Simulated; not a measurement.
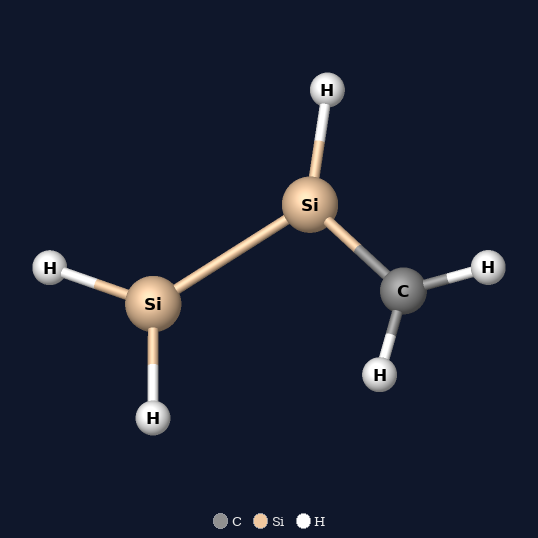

The species has charge +1 and is a spin singlet. Computed geometry: PBE0-D4/def2-TZVP optimisation. No frequency run is at hand to confirm it as a minimum. Level of theory: RKS r2SCAN-D4/def2-TZVPP.

Computed properties:

The species is CH5Si2(+).
- dispersion correction: −3.3 kJ/mol

The r2SCAN-D4/def2-TZVPP run behind this (8 atoms in its input) took 3.8 s of wall time on 2 threads of Arm Neoverse V1. The host was shared, so the time is rough. The program was a development build.
